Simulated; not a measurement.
# GdRe (CsCl type): response to moved atoms and strain, part 3 of 3

Aim: move atoms of GdRe (CsCl type) or strain its cell, and read the forces, the stress and the rise in energy. The cell was built by placing the elements on the sites of a structure type; the runs don't test whether it is the stable form.

DFT PBE+U (U_eff = 6 eV on Gd 4f), scalar-relativistic, plane waves, PAW.

### 4 All atoms moved at random (σ = 0.03 Å), cell strained at random (1 %)

Contents of input.yaml:

```yaml
crystal:
  lattice:
    - [3.5095218636, 0.0080652, 0.0421872334]
    - [0.0080652, 3.4501037265, -0.059782369]
    - [0.0421872334, -0.059782369, 3.4702976664]
  atoms:
    - { symbol: Gd, position: [0.0092608607, -0.0048801595, 0.0051075774], spin: 7.79 }
    - { symbol: Re, position: [0.4907391393, 0.5048801595, 0.4948924226] }
basis:
  ecutwfc: 420
  ecutrho_ratio: 4
kpoints:
  mp_grid: { grid: [8, 8, 8] }
hamiltonian:
  xc: pbe
  hubbard:
    sites:
      - { species: Gd, l: f, u_eff: 6.0, starting_ns: start.occupation_matrices }
    ns_hold: { iters: 6 }
scf:
  occupations: { method: gaussian, width: 0.05 }
  lower_state_search: "off"
output:
  forces: true
  stress: true
  eigenvalues: true
  populations: true
  hubbard: { sites: [{ species: Gd, l: f }] }
magnetization:
  spin_polarized: true
```

The open shells start from the occupation matrices of the run at the neighbouring geometry (file start.occupation_matrices).

On the command line:

```bash
$ dft run input.yaml --threads 2 --pin off --max-ram 2662MiB --backend cpu --events-out ev --progress --plain --runs-dir out
```

Log:

```text
Warning: RAYON_NUM_THREADS=2 ignored (pool sized by the plan → 2); use --threads N
Gd: projections on atomic orbitals take those of the free atom [Kr 4d10] 4f7 5s2 5p6 5d1 6s2, of charge +0.00 (hamiltonian.pseudopotentials.projection_atoms); the dataset's partial waves leave at most 2.5e-4 of an orbital's norm unspanned inside its sphere
Re: projections on atomic orbitals take those of the free atom [Kr 4d10 4f14] 5s2 5p6 5d5 6s2, of charge +0.00 (hamiltonian.pseudopotentials.projection_atoms); the dataset's partial waves leave at most 7.1e-5 of an orbital's norm unspanned inside its sphere
hamiltonian.hubbard.sites[].starting_ns: atoms 0 take their starting occupation matrices from start.occupation_matrices, whose run converged (SHA-256 )
Engine: dft, aarch64-unknown-linux-gnu
Pseudopotentials: kind: paw
Pseudopotential: Gd, paw, valence charge 18, recommended cutoff 420 eV (normal), Gd.paw
Pseudopotential: Re, paw, valence charge 15, recommended cutoff 420 eV (normal), Re.paw
Functional definition: PBE
  parameter kappa = 0.804
  parameter beta = 0.06672455060314922
  exchange = pbe_x(kappa = kappa, mu = beta*pi^2/3)
  correlation = pbe_c(beta = beta)
Crystal: 2 atoms, lattice volume = 42.000 Å³
Basis set: ecut = 420 eV, 811 PW (Γ), exchange–correlation on 48×48×48 points (8 copies of the dense FFT grid, shifted against one another)
Bands: 25, of which v1, the nominal top of the filled ones, is band 17 counted from 1 (16 counted from 0)
Symmetry: 1 space group operations
Space group: P1 (ITA 1), of the structure as read, at distance tolerance 3.5e-5 Å
Magnetic group: BNS 1.1 (UNI 1), of the structure as read, at distance tolerance 3.5e-5 Å
k-points: 260 of 512 (time reversal used)
Non-local potential: Gd, projectors of the file, l = 0: 3, l = 1: 2, l = 2: 2, l = 3: 3
Non-local potential: Re, projectors of the file, l = 0: 3, l = 1: 2, l = 2: 2, l = 3: 1
PAW form: soft (Blöchl's): semilocal exchange-correlation on the pseudo side does not see the compensation charge
PAW one-centre angular grid: Gd, 590 points (default); XC on 64 Gauss nodes
PAW one-centre angular grid: Re, 590 points (default); XC on 64 Gauss nodes
Initial density: superposition of atomic densities (chi_scale 0.1, normalization cell)
Starting moments: Σ|m| = 7.79 μB on 1 of 2 sites
Initial wavefunctions: pseudopotential atomic-orbital guess
Functional: x = pbe(κ = 0.804, μ = 0.2195149727645171), c = pbe(β = 0.06672455060314922)
SCF iter   1: F=—  HF=-20196.472347 eV  |F-HF|=—  |Δ(HF+E_count)|=         —  Δρ=2.44e-1 (↑1.84e-1 ↓2.44e-1)  dr2=1.80e0  dr2_m=1.75e1  M=7.711 μB ∫|m|=7.740 μB  β_m=1.00  ethr=3.10e-3  ⟨swp⟩=5.5  Hψ=49446  notcnv=0
preconditioner: auto → Kerker (q_TF=auto, 2.621 Å⁻¹)  [metal: Δε(μ)=0.004 eV  Ē_g=11.291 eV  σ=0.050 eV  W_gap=0.05  n_scr=18 (ndim 8)  ℏωp=27.5 eV  f_vac=0.000  D(μ)=2.79/eV (n_scr^D=26)]
spin=Collinear: Kerker preconditioning applied to the charge; magnetization (m = ρ↑ − ρ↓) channel mixes plain (no charge-response kernel on spin).
SCF iter   2: F=—  HF=-20193.383179 eV  |F-HF|=—  |Δ(HF+E_count)|=    3.09e0  Δρ=3.97e-2 (↑1.47e-2 ↓3.97e-2)  dr2=6.59e-1  dr2_m=1.53e-1  M=7.410 μB ∫|m|=7.469 μB  β_m=0.30  ethr=3.10e-3  ⟨swp⟩=2.5  Hψ=30461  notcnv=0  defer=426
SCF iter   3: F=—  HF=-20196.366303 eV  |F-HF|=—  |Δ(HF+E_count)|=    2.98e0  Δρ=2.05e-2 (↑1.61e-2 ↓2.05e-2)  dr2=6.57e-2  dr2_m=1.14e-1  M=7.357 μB ∫|m|=7.433 μB  β_m=0.30  ethr=2.00e-3  ⟨swp⟩=2.5  Hψ=25352  notcnv=0  defer=452
SCF iter   4: F=—  HF=-20197.657015 eV  |F-HF|=—  |Δ(HF+E_count)|=    1.29e0  Δρ=1.39e-2 (↑1.39e-2 ↓1.20e-2)  dr2=1.55e-2  dr2_m=6.15e-2  M=7.306 μB ∫|m|=7.404 μB  β_m=0.30  ethr=1.99e-4  ⟨swp⟩=2.9  Hψ=29166  notcnv=0  defer=448
SCF iter   5: F=—  HF=-20198.254865 eV  |F-HF|=—  |Δ(HF+E_count)|=   5.98e-1  Δρ=9.59e-3 (↑9.59e-3 ↓7.28e-3)  dr2=1.50e-3  dr2_m=2.70e-2  M=7.267 μB ∫|m|=7.390 μB  β_m=0.30  ethr=4.68e-5  ⟨swp⟩=3.0  Hψ=26420  notcnv=0  defer=449
SCF iter   6: F=—  HF=-20198.538874 eV  |F-HF|=—  |Δ(HF+E_count)|=   2.84e-1  Δρ=7.31e-3 (↑7.31e-3 ↓4.46e-3)  dr2=2.62e-3  dr2_m=1.31e-2  M=7.239 μB ∫|m|=7.380 μB  β_m=0.30  ethr=4.55e-6  ⟨swp⟩=2.1  Hψ=23776  notcnv=0  defer=449
SCF iter   7: F=—  HF=-20198.678628 eV  |F-HF|=—  |Δ(HF+E_count)|=   1.40e-1  Δρ=4.03e-3 (↑4.03e-3 ↓3.89e-3)  dr2=4.48e-5  dr2_m=6.01e-3  M=7.212 μB ∫|m|=7.372 μB  β_m=0.30  ethr=4.55e-6  ⟨swp⟩=2.5  Hψ=25994  notcnv=0  defer=449
Mixer restart at iter 7: flushing history
SCF iter   8: F=—  HF=-20198.749363 eV  |F-HF|=—  |Δ(HF+E_count)|=         —  Δρ=3.29e-3 (↑3.29e-3 ↓2.66e-3)  dr2=1.81e-4  dr2_m=3.38e-3  M=7.192 μB ∫|m|=7.369 μB  β_m=0.30  ethr=1.36e-7  ⟨swp⟩=3.0  Hψ=24526  notcnv=0  defer=449
SCF iter   9: F=—  HF=-20198.784689 eV  |F-HF|=—  |Δ(HF+E_count)|=   3.53e-2  Δρ=2.41e-3 (↑2.41e-3 ↓1.98e-3)  dr2=1.27e-4  dr2_m=1.83e-3  M=7.174 μB ∫|m|=7.367 μB  β_m=0.30  ethr=1.36e-7  ⟨swp⟩=2.1  Hψ=23582  notcnv=0  defer=449
[... 2 lines left out ...]
SCF iter  12: F=—  HF=-20198.816131 eV  |F-HF|=—  |Δ(HF+E_count)|=   4.59e-3  Δρ=1.15e-3 (↑1.15e-3 ↓1.12e-3)  dr2=3.33e-6  dr2_m=4.96e-4  M=7.132 μB ∫|m|=7.370 μB  β_m=0.30  ethr=1.36e-7  ⟨swp⟩=2.1  Hψ=23155  notcnv=0  defer=449
Mixer restart at iter 12: flushing history
spin-set hold released at iteration 12 (site moments contracting): the magnetisation degrees of freedom join the quasi-Newton model from the next iteration; the mixer history was flushed
SCF iter  13: F=—  HF=-20198.818475 eV  |F-HF|=—  |Δ(HF+E_count)|=   2.34e-3  Δρ=1.01e-3 (↑9.87e-4 ↓1.01e-3)  dr2=1.68e-6  dr2_m=3.82e-4  M=7.121 μB ∫|m|=7.373 μB  β_m=0.65  ethr=1.01e-8  ⟨swp⟩=2.1  Hψ=22318  notcnv=0  defer=449
SCF iter  14: F=—  HF=-20198.821252 eV  |F-HF|=—  |Δ(HF+E_count)|=   2.78e-3  Δρ=6.64e-4 (↑6.37e-4 ↓6.64e-4)  dr2=8.20e-6  dr2_m=1.61e-4  M=7.077 μB ∫|m|=7.388 μB  β_m=0.82  ethr=5.10e-9  ⟨swp⟩=3.6  Hψ=32343  notcnv=0  defer=451
SCF iter  15: F=—  HF=-20198.821484 eV  |F-HF|=—  |Δ(HF+E_count)|=   2.32e-4  Δρ=4.90e-4 (↑4.68e-4 ↓4.90e-4)  dr2=6.92e-6  dr2_m=8.66e-5  M=7.054 μB ∫|m|=7.401 μB  β_m=0.91  ethr=5.10e-9  ⟨swp⟩=3.5  Hψ=26915  notcnv=0  defer=454
SCF iter  16: F=—  HF=-20198.821728 eV  |F-HF|=—  |Δ(HF+E_count)|=   2.44e-4  Δρ=2.59e-4 (↑1.98e-4 ↓2.59e-4)  dr2=2.42e-5  dr2_m=1.62e-5  M=7.011 μB ∫|m|=7.428 μB  β_m=0.81  ethr=5.10e-9  ⟨swp⟩=3.6  Hψ=32275  notcnv=0  defer=460
SCF iter  17: F=—  HF=-20198.821746 eV  |F-HF|=—  |Δ(HF+E_count)|=   1.77e-5  Δρ=1.07e-4 (↑1.07e-4 ↓8.77e-5)  dr2=6.01e-6  dr2_m=2.74e-6  M=6.989 μB ∫|m|=7.444 μB  β_m=0.91  ethr=5.10e-9  ⟨swp⟩=3.5  Hψ=29694  notcnv=0  defer=462
SCF iter  18: F=—  HF=-20198.821749 eV  |F-HF|=—  |Δ(HF+E_count)|=   3.36e-6  Δρ=5.50e-5 (↑4.03e-5 ↓5.50e-5)  dr2=6.70e-7  dr2_m=7.65e-7  M=6.986 μB ∫|m|=7.446 μB  β_m=0.95  ethr=5.10e-9  ⟨swp⟩=2.5  Hψ=21945  notcnv=0  defer=462
SCF iter  19: F=—  HF=-20198.821751 eV  |F-HF|=—  |Δ(HF+E_count)|=   1.39e-6  Δρ=1.71e-5 (↑1.71e-5 ↓1.67e-5)  dr2=6.86e-9  dr2_m=1.08e-7  M=6.984 μB ∫|m|=7.448 μB  β_m=0.98  ethr=3.03e-10  ⟨swp⟩=9.0  Hψ=68265  notcnv=0
SCF iter  20: F=-20198.821751 eV  HF=-20198.821751 eV  |F-HF|=1.13e-8  |Δ(HF+E_count)|=   2.25e-7  Δρ=6.43e-6 (↑5.04e-6 ↓6.43e-6)  dr2=2.20e-9  dr2_m=1.20e-8  M=6.984 μB ∫|m|=7.449 μB  ethr=2.08e-11  ⟨swp⟩=5.1  Hψ=45185  notcnv=0
SCF 1 converged in 20 iterations: F = -20198.821751 eV  dr2 = 2.20e-9
SCF converged after 20 iterations
Magnetization: 6.9837 μB (19.9918 up, 13.0082 down)
Absolute magnetization: 7.4487 μB (∫|ρ↑−ρ↓|, with the PAW one-centre terms)
Spin contamination: 0.1464 ħ² per cell (⟨S²⟩ above its minimum at these occupations)
Per-site moments (μB) at R_I (Å): [(7.060888758681049, 1.2010212209040254), (-0.22649526265986958, 1.2010212209040254)]
Free energy (F): -20198.821751 eV
Harris-Foulkes:  -20198.821751 eV  (|F-HF|=1.13e-8)
Internal energy: -20198.817269 eV  (E = F + TS)
E sigma→0 (E₀):  -20198.819510 eV
Entropy (-TS):   -0.004482 eV (-2.241 meV/atom)
Fermi energy:    17.475352 eV
--- Per-component energies (eV) ---
  E_band       = -93.953380
  E_kinetic    = 946.856034
  E_local      = -2680.769293  (includes V_loc(G=0)·N_el)
  E_nonlocal   = 337.928051
  E_hartree    = 1062.703822
  E_xc         = -637.304682
  E_vxc        = -557.328739  (∫ρ·V_xc dr)
  E_hubbard    = 0.128081  (on-site DFT+U / exact-exchange correction)
  E_vhub       = -20.813693  (the Hubbard potential's part of the band-sum identity)
  E_paw        = -15107.045620  (= ΣΔE_a)
  E_vpaw       = -245.232815  (= ΣTr[D̂ρ^β])
  E_aug_tail   = -0.000075  (compensation charges beyond the density's cutoff)
  E_ewald      = -4121.313587
  E_smearing   = -0.004482  (= −TS)
  E_closure    = 0.000000  (closes the sum)
  Σ components = -20198.821751   (vs F -20198.821751, Δ=0.00e0)
--- Specified on-site occupations, and those of the state reported ---
  electrons in the specified blocks: 7.0227 specified, 7.0233 found
  site 0 (l=f) ↓: largest change of an orbital's occupation 0.0007; electrons 0.0323 specified, 0.0331 found; spectral distance 0.0005
  site 0 (l=f) ↑: largest change of an orbital's occupation 0.0002; electrons 6.9904 specified, 6.9902 found; spectral distance 0.0002
--- Forces (eV/Å), atoms counted from 1 ---
  atom   1  Gd    -0.41299679     0.20735103    -0.20870572
  atom   2  Re     0.41299875    -0.20734964     0.20870573
  max |Σ_I F_I| component: 1.96e-6 eV/Å
--- Stress (GPa, compression-positive) ---
       -0.302593      -0.225710      -0.681869
       -0.225710       0.408548       0.894973
       -0.681869       0.894973       0.111486
  P = ⅓ Tr σ = 0.0725 GPa (0.725 kbar)
--- Band table (eV; the first three rows and the last of 520) ---
  k-point 0 ↑: bands = ["-61.4379", "-26.3582", "-23.3256", "-23.3136", "-23.2963", "-3.6036", "-3.5832", "-3.5615", "10.9446", "10.9464", "10.9543", "10.9901", "10.9960", "11.0044", "11.0239", "11.2180", "14.2169", "14.2425", "17.3650", "17.6293", "17.7588", "21.1299", "21.3136", "24.4442", "24.6568"]
  k-point 1 ↑: bands = ["-61.4377", "-26.3554", "-23.3283", "-23.3127", "-23.2970", "-3.6816", "-3.5949", "-3.5645", "10.9306", "10.9490", "10.9569", "10.9771", "10.9988", "11.0021", "11.0156", "11.5490", "14.3900", "14.4906", "17.4138", "17.6109", "17.7926", "20.7887", "21.3490", "23.1964", "23.3049"]
  k-point 2 ↑: bands = ["-61.4374", "-26.3487", "-23.3364", "-23.3105", "-23.2973", "-3.9117", "-3.5877", "-3.5566", "10.8905", "10.9365", "10.9516", "10.9615", "10.9958", "11.0154", "11.0160", "12.4603", "14.8582", "15.0896", "17.4815", "17.5915", "17.9778", "19.7801", "21.2492", "21.6413", "21.7625"]
  k-point 259 ↓: bands = ["-61.5451", "-23.5235", "-23.5004", "-23.4947", "-23.1268", "-1.9051", "-1.8800", "-1.8383", "16.5940", "16.7065", "16.8731", "17.0766", "17.1337", "17.3638", "19.2580", "19.3467", "20.3536", "22.1393", "22.1683", "22.1797", "22.2944", "22.3007", "22.3063", "23.4085", "26.4378"]
Occupation matrices written to <dir>
--- Löwdin populations: 2 sites ---
  site symbol       q [e]    m [muB]
     0     Gd     18.1412     7.2491
     1     Re     14.7741    -0.2688
  spilling = 0.002566 (of n_electrons = 33.000000)
--- Occupation matrices: 1 shell (run DFT+U table (all-electron-ortho-atomic); ε = 1.65e-4) ---
  Gd0 f_4F: site group C1 (1)
  Gd0 f_4F up     Tr n = 6.9902  λ = 0.997 0.998 0.998 0.999 0.999 0.999 0.999  [xyz 1.00 A(1.00) | 3× z3 0.33 A(1.00) | 3× z(x2-y2) 0.33 A(1.00)]
  Gd0 f_4F dn     Tr n = 0.0331  λ = 0.003 0.003 0.003 0.005 0.006 0.006 0.006  [3× z3 0.33 A(1.00) | xyz 0.96 A(1.00) | z(x2-y2) 0.36 A(1.00) | 2× z(x2-y2) 0.31 A(1.00)]
  specified occupation → Gd0 f_4F up: matrix, ‖Δ‖_F = 0.0003, Tr Δ = +0.0002, displaced = 0.0003, d_λ = 0.0002; orbital distance = 0.0959
  specified occupation → Gd0 f_4F dn: matrix, ‖Δ‖_F = 0.0010, Tr Δ = -0.0008, displaced = 0.0011, d_λ = 0.0005; orbital distance = 0.0000
  Tr n, λ and their labels are of the run-group-symmetrised matrices; stabiliser: 1 of 2 elements of G0×{1,Θ} (closed), max defect 8.3e-16 at τ = 3.5e-5
```

Wall time 62 s (2 threads of Arm Neoverse V2, shared host); peak memory 0.9 GiB.

Read off: volume 21.000 Å³/atom, pressure 0.07 GPa, a metal on this mesh, spin moments in the atoms' spheres Gd 7.06; Re -0.23 μB.

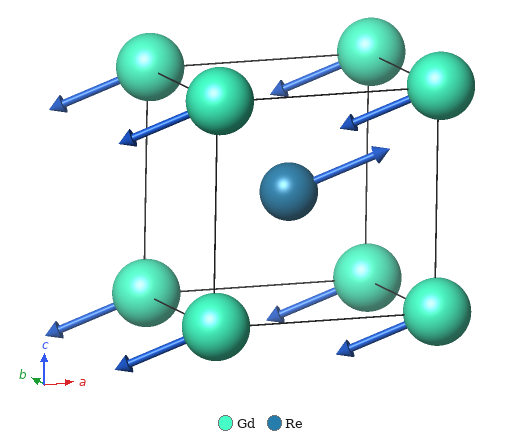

Forces on the atoms; the longest arrow is 0.51 eV/Å.

### 5 The distortions side by side

This closing draws on all 3 parts.

| change | change of free energy (meV/atom) | largest force (eV/Å) | largest change of stress (GPa) |
| --- | --- | --- | --- |
| atom 1 (Gd) moved 0.2 Å along x | 61.46 | 1.217 | 1.74 |
| strain e4 = +0.01, atoms carried along | 0.27 | 0.000 | 0.39 |
| all atoms moved at random (σ = 0.03 Å), cell strained at random (1 %) | 14.28 | 0.507 | 0.89 |

Moving atom 1 by 0.20 Å meets a restoring force of 1.217 eV/Å along the move, a force constant of about 6.1 eV/Å². The strain e4 = +0.01 changes that stress component by -0.39 GPa (compression positive), a ratio of 39 GPa; that is a secant over a finite strain with the atoms carried along, not the elastic constant. No change lowers the energy by more than 0.5 meV/atom; other distortions weren't tried. Open d and f shells can converge to several self-consistent states; these numbers belong to the ones reached here. Spin–orbit coupling is left out, though the cell holds Re; in elements this heavy it can shift levels and gaps by tenths of an eV.
